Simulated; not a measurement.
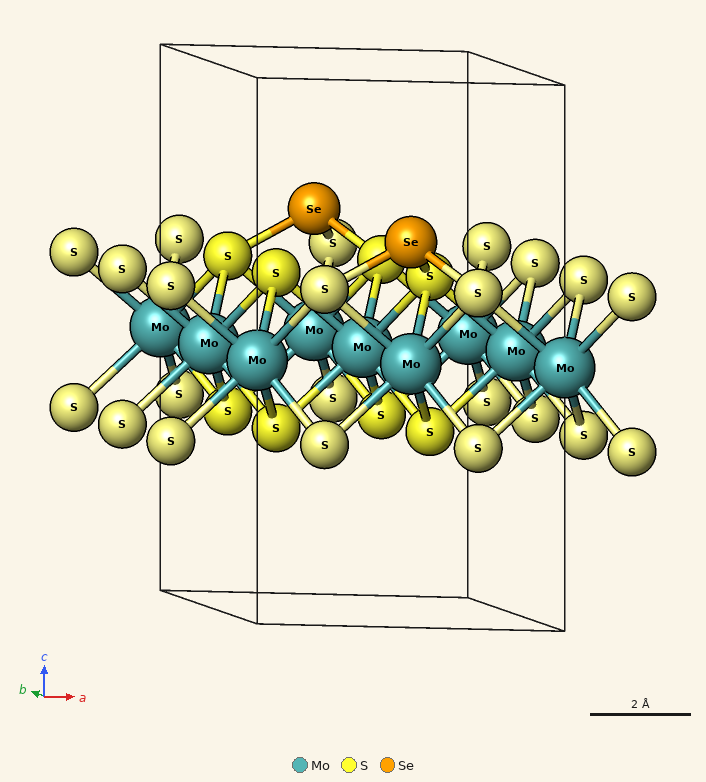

*The input geometry (ball-and-stick view of the cell of the calculation, with the vacuum cut short, seen slightly off an axis; neighbours outside the cell are drawn fainter). An atom can appear more than once, as a periodic image.*

Single-point calculation, with input and output: Mo$_{4}$SeS$_{8}$ (part 1 of 2)

Mo$_{4}$SeS$_{8}$ (slab, 13 atoms in the cell), computed with DFT PBE+D3(BJ), scalar-relativistic, plane waves, PAW, PAW set soft_1, spin-polarised.

Figures and captions count atoms from 1; the log counts them from 0 in places.

### Log
```
Engine: dft, aarch64-unknown-linux-gnu
Pseudopotentials: kind: paw
Pseudopotential: Mo, paw, valence charge 14, recommended cutoff 420 eV (normal), [file]
Pseudopotential: S, paw, valence charge 6, recommended cutoff 420 eV (normal), [file]
Pseudopotential: Se, paw, valence charge 16, recommended cutoff 420 eV (normal), [file]
Functional definition: PBE
  parameter kappa = 0.804
  parameter beta = 0.06672455060314922
  exchange = pbe_x(kappa = kappa, mu = beta*pi^2/3)
  correlation = pbe_c(beta = beta)
Crystal: 13 atoms, lattice volume = 693.863 Å³
Basis set: ecut = 420 eV, 13555 PW (Γ), exchange–correlation on 90×90×270 points (8 copies of the dense FFT grid, shifted against one another)
Bands: 74, of which v1, the nominal top of the filled ones, is band 60 counted from 1 (59 counted from 0)
Symmetry: 6 space group operations
k-points: 7 of 36 (time reversal used)
Non-local potential: Mo, projectors of the file, l = 0: 3, l = 1: 2, l = 2: 2, l = 3: 1
Non-local potential: S, projectors of the file, l = 0: 2, l = 1: 2, l = 2: 1
Non-local potential: Se, projectors of the file, l = 0: 2, l = 1: 2, l = 2: 3, l = 3: 1
PAW form: soft (Blöchl's): semilocal exchange-correlation on the pseudo side does not see the compensation charge
PAW one-centre angular grid: Mo, 590 points (default); XC on 64 Gauss nodes
PAW one-centre angular grid: S, 110 points (default); XC on 64 Gauss nodes
PAW one-centre angular grid: Se, 590 points (default); XC on 64 Gauss nodes
Initial density: superposition of atomic densities (neutral atoms: chi_scale 0, normalization atom)
Starting moments: Σ|m| = 2 μB on 1 of 13 sites
Initial wavefunctions: pseudopotential atomic-orbital guess
Functional: x = pbe(κ = 0.804, μ = 0.2195149727645171), c = pbe(β = 0.06672455060314922)
SCF iter   1: F=—  HF=-32521.049710 eV  |F-HF|=—  |Δ(HF+E_count)|=         —  Δρ=2.36e-2 (↑2.36e-2 ↓2.28e-2)  dr2=2.17e1  dr2_m=3.67e-1  M=0.469 μB ∫|m|=0.546 μB  β_m=0.39  ethr=3.10e-3  p=0.000 e·Å  D=1.58e-8 V/Å  ΔV_dip=-0.00 eV  dr2_dipole=9.25e-1  V_vac-E_F(+/−)=4.48/4.48 eV  ⟨swp⟩=11.2  Hψ=6155  notcnv=0
Mixer restart at iter 1: flushing history
efield: sawtooth ramp at fractional position 0.7786 (placed from the atoms, in the widest stretch of the axis that holds none; the zero of the levels goes with the place), width 0.0400; the density the first Hamiltonian is built on has a dipole p = 0.000 e·Å; the dipole correction subtracts the counter field D = 1.58e-8 V/Å, which shifts the + side's vacuum level by -0.00 eV against the − side's; the planar-averaged density in the ramp window peaks in size at 6.0e-8 e/Å³
preconditioner: auto → LDOS  [metal: Δε(μ)=0.049 eV  Ē_g=8.912 eV  σ=0.050 eV  W_gap=0.45  n_scr=96 (ndim 8)  ℏωp=12.4 eV  f_vac=0.644  D(μ)=11.68/eV (n_scr^D=64)]
spin=Collinear: LDOS preconditioning applied to the charge; magnetization (m = ρ↑ − ρ↓) channel mixes plain (no charge-response kernel on spin).
SCF iter   2: F=—  HF=-32518.093124 eV  |F-HF|=—  |Δ(HF+E_count)|=    2.96e0  Δρ=1.61e-2 (↑1.61e-2 ↓1.51e-2)  dr2=1.09e1  dr2_m=1.63e-1  M=0.312 μB ∫|m|=0.402 μB  β_m=0.51  ethr=3.10e-3  p=0.034 e·Å  D=8.98e-3 V/Å  ΔV_dip=-0.18 eV  dr2_dipole=6.42e-1  V_vac-E_F(+/−)=4.15/4.33 eV  ⟨swp⟩=2.6  Hψ=1707  notcnv=0  defer=80
density mixer auto → msr1: a metal under ldos (density of states about μ 1.19 of a free-electron gas's, 96 screened modes)
SCF iter   3: F=—  HF=-32516.131704 eV  |F-HF|=—  |Δ(HF+E_count)|=    1.96e0  Δρ=5.42e-3 (↑5.42e-3 ↓5.02e-3)  dr2=1.11e0  dr2_m=4.09e-3  M=0.047 μB ∫|m|=0.138 μB  β_m=0.66  ethr=3.10e-3  p=0.142 e·Å  D=3.71e-2 V/Å  ΔV_dip=-0.75 eV  dr2_dipole=8.45e-2  V_vac-E_F(+/−)=3.59/4.34 eV  ⟨swp⟩=3.0  Hψ=2114  notcnv=0  defer=80
SCF iter   4: F=—  HF=-32516.020062 eV  |F-HF|=—  |Δ(HF+E_count)|=   1.12e-1  Δρ=2.10e-3 (↑2.10e-3 ↓1.98e-3)  dr2=2.29e-1  dr2_m=2.06e-4  M=0.012 μB ∫|m|=0.061 μB  β_m=0.62  ethr=9.22e-4  p=0.212 e·Å  D=5.52e-2 V/Å  ΔV_dip=-1.11 eV  dr2_dipole=1.76e-3  V_vac-E_F(+/−)=3.25/4.36 eV  ⟨swp⟩=2.9  Hψ=1791  notcnv=0  defer=78
SCF iter   5: F=—  HF=-32515.990478 eV  |F-HF|=—  |Δ(HF+E_count)|=   2.96e-2  Δρ=8.46e-4 (↑8.46e-4 ↓8.12e-4)  dr2=2.39e-2  dr2_m=3.81e-4  M=-0.016 μB ∫|m|=0.037 μB  β_m=0.70  ethr=1.91e-4  p=0.231 e·Å  D=6.03e-2 V/Å  ΔV_dip=-1.21 eV  dr2_dipole=1.40e-4  V_vac-E_F(+/−)=3.20/4.42 eV  ⟨swp⟩=3.0  Hψ=1606  notcnv=0  defer=78
SCF iter   6: F=—  HF=-32515.990772 eV  |F-HF|=—  |Δ(HF+E_count)|=   2.94e-4  Δρ=2.91e-4 (↑2.91e-4 ↓2.59e-4)  dr2=3.93e-3  dr2_m=4.97e-5  M=-0.019 μB ∫|m|=0.025 μB  β_m=0.66  ethr=1.99e-5  p=0.242 e·Å  D=6.31e-2 V/Å  ΔV_dip=-1.27 eV  dr2_dipole=1.05e-4  V_vac-E_F(+/−)=3.18/4.45 eV  ⟨swp⟩=2.1  Hψ=1658  notcnv=0  defer=78
SCF iter   7: F=—  HF=-32515.990361 eV  |F-HF|=—  |Δ(HF+E_count)|=   4.11e-4  Δρ=1.05e-4 (↑1.05e-4 ↓1.04e-4)  dr2=9.09e-4  dr2_m=2.52e-6  M=-0.017 μB ∫|m|=0.020 μB  β_m=0.73  ethr=3.27e-6  p=0.244 e·Å  D=6.36e-2 V/Å  ΔV_dip=-1.28 eV  dr2_dipole=4.47e-5  V_vac-E_F(+/−)=3.18/4.46 eV  ⟨swp⟩=2.0  Hψ=1467  notcnv=0  defer=78
SCF iter   8: F=—  HF=-32515.990393 eV  |F-HF|=—  |Δ(HF+E_count)|=   3.16e-5  Δρ=4.60e-5 (↑4.10e-5 ↓4.60e-5)  dr2=1.32e-4  dr2_m=5.90e-7  M=-0.018 μB ∫|m|=0.018 μB  β_m=0.70  ethr=7.57e-7  p=0.245 e·Å  D=6.39e-2 V/Å  ΔV_dip=-1.29 eV  dr2_dipole=2.02e-5  V_vac-E_F(+/−)=3.18/4.47 eV  ⟨swp⟩=2.1  Hψ=1410  notcnv=0  defer=78
SCF iter   9: F=—  HF=-32515.990387 eV  |F-HF|=—  |Δ(HF+E_count)|=   5.78e-6  Δρ=2.13e-5 (↑1.87e-5 ↓2.13e-5)  dr2=5.29e-5  dr2_m=2.72e-7  M=-0.018 μB ∫|m|=0.018 μB  β_m=0.76  ethr=1.10e-7  p=0.245 e·Å  D=6.39e-2 V/Å  ΔV_dip=-1.29 eV  dr2_dipole=1.13e-5  V_vac-E_F(+/−)=3.18/4.47 eV  ⟨swp⟩=2.0  Hψ=1542  notcnv=0  defer=78
SCF iter  10: F=—  HF=-32515.990384 eV  |F-HF|=—  |Δ(HF+E_count)|=   2.98e-6  Δρ=1.41e-5 (↑1.21e-5 ↓1.41e-5)  dr2=1.33e-5  dr2_m=1.16e-7  M=-0.017 μB ∫|m|=0.017 μB  β_m=0.72  ethr=4.41e-8  p=0.244 e·Å  D=6.37e-2 V/Å  ΔV_dip=-1.28 eV  dr2_dipole=2.37e-6  V_vac-E_F(+/−)=3.19/4.47 eV  ⟨swp⟩=2.1  Hψ=1396  notcnv=0  defer=78
SCF iter  11: F=—  HF=-32515.990384 eV  |F-HF|=—  |Δ(HF+E_count)|=   7.24e-7  Δρ=6.75e-6 (↑6.35e-6 ↓6.75e-6)  dr2=4.05e-6  dr2_m=7.01e-8  M=-0.016 μB ∫|m|=0.016 μB  β_m=0.68  ethr=1.11e-8  p=0.244 e·Å  D=6.36e-2 V/Å  ΔV_dip=-1.28 eV  dr2_dipole=7.69e-7  V_vac-E_F(+/−)=3.19/4.47 eV  ⟨swp⟩=2.0  Hψ=1554  notcnv=0  defer=78
SCF iter  12: F=—  HF=-32515.990383 eV  |F-HF|=—  |Δ(HF+E_count)|=   1.20e-7  Δρ=4.64e-6 (↑4.64e-6 ↓4.00e-6)  dr2=8.00e-7  dr2_m=5.69e-8  M=-0.015 μB ∫|m|=0.016 μB  β_m=0.84  ethr=3.38e-9  p=0.244 e·Å  D=6.35e-2 V/Å  ΔV_dip=-1.28 eV  dr2_dipole=1.06e-7  V_vac-E_F(+/−)=3.19/4.47 eV  ⟨swp⟩=2.3  Hψ=1589  notcnv=0  defer=78
SCF iter  13: F=—  HF=-32515.990384 eV  |F-HF|=—  |Δ(HF+E_count)|=   2.98e-7  Δρ=3.39e-6 (↑3.39e-6 ↓2.54e-6)  dr2=2.04e-7  dr2_m=4.22e-8  M=-0.014 μB ∫|m|=0.014 μB  β_m=0.84  ethr=6.67e-10  p=0.244 e·Å  D=6.35e-2 V/Å  ΔV_dip=-1.28 eV  dr2_dipole=2.40e-9  V_vac-E_F(+/−)=3.19/4.47 eV  ⟨swp⟩=2.0  Hψ=1504  notcnv=0  defer=78
SCF iter  14: F=—  HF=-32515.990384 eV  |F-HF|=—  |Δ(HF+E_count)|=   1.13e-7  Δρ=2.49e-6 (↑2.49e-6 ↓2.32e-6)  dr2=1.72e-8  dr2_m=3.40e-8  M=-0.013 μB ∫|m|=0.013 μB  β_m=0.92  ethr=1.70e-10  p=0.244 e·Å  D=6.35e-2 V/Å  ΔV_dip=-1.28 eV  dr2_dipole=1.04e-11  V_vac-E_F(+/−)=3.19/4.47 eV  ⟨swp⟩=2.5  Hψ=1916  notcnv=0  defer=78
SCF iter  15: F=—  HF=-32515.990384 eV  |F-HF|=—  |Δ(HF+E_count)|=   9.79e-8  Δρ=2.17e-6 (↑2.14e-6 ↓2.17e-6)  dr2=7.31e-9  dr2_m=2.88e-8  M=-0.012 μB ∫|m|=0.012 μB  β_m=0.96  ethr=1.43e-11  p=0.244 e·Å  D=6.35e-2 V/Å  ΔV_dip=-1.28 eV  dr2_dipole=1.32e-9  V_vac-E_F(+/−)=3.19/4.47 eV  ⟨swp⟩=3.0  Hψ=2248  notcnv=0  defer=78
SCF iter  16: F=—  HF=-32515.990384 eV  |F-HF|=—  |Δ(HF+E_count)|=   6.57e-8  Δρ=1.98e-6 (↑1.98e-6 ↓1.96e-6)  dr2=3.97e-9  dr2_m=2.42e-8  M=-0.011 μB ∫|m|=0.011 μB  β_m=0.98  ethr=6.09e-12  p=0.244 e·Å  D=6.35e-2 V/Å  ΔV_dip=-1.28 eV  dr2_dipole=6.98e-11  V_vac-E_F(+/−)=3.19/4.47 eV  ⟨swp⟩=3.0  Hψ=2284  notcnv=0  defer=78
SCF iter  17: F=—  HF=-32515.990384 eV  |F-HF|=—  |Δ(HF+E_count)|=   1.17e-7  Δρ=1.72e-6 (↑1.48e-6 ↓1.72e-6)  dr2=5.64e-9  dr2_m=1.56e-8  M=-0.008 μB ∫|m|=0.009 μB  β_m=0.99  ethr=3.30e-12  p=0.244 e·Å  D=6.35e-2 V/Å  ΔV_dip=-1.28 eV  dr2_dipole=8.85e-13  V_vac-E_F(+/−)=3.19/4.47 eV  ⟨swp⟩=4.0  Hψ=2826  notcnv=0  defer=78
SCF iter  18: F=—  HF=-32515.990384 eV  |F-HF|=—  |Δ(HF+E_count)|=   1.50e-7  Δρ=1.03e-6 (↑1.03e-6 ↓8.70e-7)  dr2=8.55e-9  dr2_m=4.75e-9  M=-0.005 μB ∫|m|=0.005 μB  β_m=0.99  ethr=3.30e-12  p=0.244 e·Å  D=6.35e-2 V/Å  ΔV_dip=-1.28 eV  dr2_dipole=4.85e-11  V_vac-E_F(+/−)=3.19/4.47 eV  ⟨swp⟩=4.1  Hψ=3204  notcnv=0  defer=78
SCF iter  19: F=—  HF=-32515.990384 eV  |F-HF|=—  |Δ(HF+E_count)|=   6.69e-8  Δρ=2.18e-7 (↑2.18e-7 ↓2.15e-7)  dr2=2.45e-9  dr2_m=3.87e-11  M=-0.000 μB ∫|m|=0.000 μB  β_m=0.89  ethr=3.30e-12  p=0.244 e·Å  D=6.35e-2 V/Å  ΔV_dip=-1.28 eV  dr2_dipole=6.34e-12  V_vac-E_F(+/−)=3.19/4.47 eV  ⟨swp⟩=4.4  Hψ=3267  notcnv=0  defer=78
SCF iter  20: F=-32515.990384 eV  HF=-32515.990384 eV  |F-HF|=4.95e-10  |Δ(HF+E_count)|=   2.88e-9  Δρ=1.00e-7 (↑1.00e-7 ↓8.35e-8)  dr2=4.30e-10  dr2_m=1.32e-11  M=-0.000 μB ∫|m|=0.000 μB  ethr=2.04e-12  p=0.244 e·Å  D=6.35e-2 V/Å  ΔV_dip=-1.28 eV  dr2_dipole=2.71e-14  V_vac-E_F(+/−)=3.19/4.47 eV  ⟨swp⟩=18.9  Hψ=8386  notcnv=0
SCF 1 converged in 20 iterations: F = -32515.990384 eV  dr2 = 4.30e-10
  greatest PAW one-centre occupation: 1.000 electrons in one spin orbital (limit 2), on the Se atom at site 12 (counted from 0), in its partial waves of l = 2
```

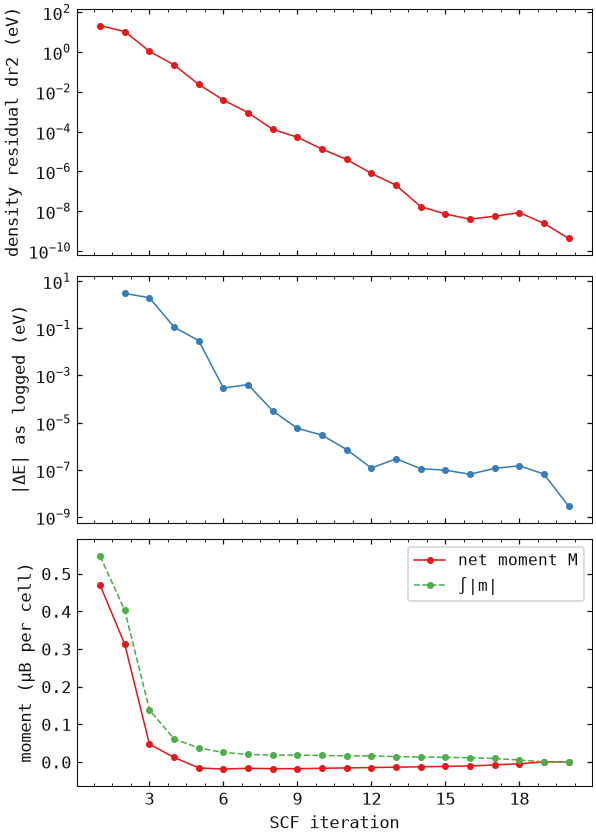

*Convergence of the self-consistent field: density residual dr2, size of the energy change and magnetic moment against the SCF iteration.*

The residual falls almost steadily, with no more than small rises. The net moment goes from 0.5 to 0.0 μB per cell, and ∫|m| falls to zero.

```
WARN: the starting moments were not kept: the SCF closed with an absolute magnetisation of 2.7e-5 μB, where they sum to 2 μB in size (1 site). That is at most 0.1 of that sum. Measured as dr2_m measures the in/out step, that magnetisation stands 5.2e-11 eV from none, at or under the dr2_threshold of 1.0e-7 eV: it is no larger than a step whose dr2_m would equal this threshold. The system may hold no moment; this SCF shows only that its start led to no more than that. To try another start: raise the starting moments (crystal.atoms[].spin, magnetization.per_species, magnetization.initial_magnetization, or on a non-collinear deck that types none of these the spinor_matrix: blocks that start its atoms; where the total moment is fixed, keep their sum and leave initial_magnetization as it is; typed ones take the place of any that the run laid by itself, positive ones on a crystal's lanthanoids without a Hubbard term where scf.initial_density.shell_occupations: [] is typed) or, if the notice of its spin-set hold's release reads "site moments contracting" or "site moments show no strong build", lengthen the hold (scf.mixing.spin_hold: { on: { confirm: 4 } }). Each may lead to a state that holds a moment. A second SCF, from the converged charge density, with the starting moments and any scf.initial_density.shell_occupations laid on it anew, would have followed, and was not run: the deck does not ask for one (magnetization.retry_lost_moments is false, the default). To let it run, set magnetization.retry_lost_moments: true and run the deck again, where that key's refused combinations let it; where memory then withholds it, that run's warning says so.
WARN: The input density's exchange-correlation potential varies sharply where the density is thin. Do not read a vacuum level from v_tot or v_xc, or from such a field of the output density. On a cell that repeats whose density bears no net charge and no dipole along the vacuum's axis use v_es (v_loc + v_h of the components); under efield.dipole_correction with no amplitude use v_es + v_field, which holds any external_charges[].barrier, or the levels of the report's work_function block, which leave it out; under a non-zero efield.amplitude the vacuum is tilted and has no level; on a cell that repeats and bears such a dipole with no correction it is tilted too, and efield.dipole_correction with no amplitude gives each side of its ramp a level where efield: is served; in a cell that repeats whose density bears a net charge (total_charge, or a fill off its count) it is curved and has none; of a slab under crystal.periodic whose density bears no net charge use v_es, which has a level on each side, short of where the two are joined; of another it falls or rises all the way out and has none; of a slab beside external_charges read slab_vacuum_level instead, which it has where they leave it neutral. The grid or the basis barely resolves most such structure, and the values can differ between equally converged runs; as a rule a tighter scf.convergence.dr2_threshold does not remove it. Where the density itself ripples (under the LDA too) a higher basis.ecutwfc lessens it. The files hold the spikes' plane waves up to the density's cutoff. Files: v_tot and the like, and their columns of v_z.tsv (output.write_potential); v_xc and the like, and their columns of v_comp_z.tsv (output.write_potential_components); where files of the output density stand in their place, no point of their own thin density is over the threshold below, and this is of outcome.potential() and, of a run that writes arrays (npy), the arrays of these names. Measured: with its Gaussian average of σ = 0.25 Å subtracted twice, the exchange-correlation potential is over 0.1 eV at 8 of the grid points where the equally averaged density (valence and model cores) is under 1e-3 e/Å³, and 0.262 eV at the most among them, at an averaged density of 1.2e-8 e/Å³. See output.write_potential in the manual, Limitations
SCF converged after 20 iterations
Magnetization: -0.0000 μB (60.0000 up, 60.0000 down)
Absolute magnetization: 0.0000 μB (∫|ρ↑−ρ↓|, with the PAW one-centre terms)
Spin contamination: 0.0000 ħ² per cell (⟨S²⟩ above its minimum at these occupations)
```

Run time: a run of the PBE+D3(BJ) single point behind this (13 atoms in its input) took 77 s on 4 threads of Arm Neoverse N1, with a peak memory of 1.7 GiB. Launch command: `dft run input.yaml --threads 4 --pin off --max-ram 12288MiB --backend cpu --events-out ev --progress --plain --runs-dir out`. The host was shared, and the program was a development build.
